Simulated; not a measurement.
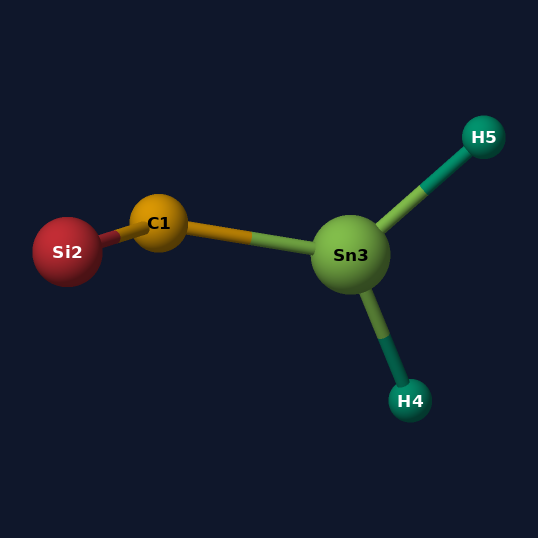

The computed structure is the end point of a PBE0-D4/def2-TZVP optimisation. No frequency run is at hand to confirm it as a minimum.

Which atoms are bonded, and how long are the bonds?

```csv
bond,length (Å)
C1–Si2,1.673
C1–Sn3,1.948
Sn3–H4,1.709
Sn3–H5,1.709
```

The PBE0-D4/def2-TZVP relaxation behind this (5 atoms in its input) took 24 s on 2 threads of Arm Neoverse V2. The host was shared, so the time is rough. The program was a development build.
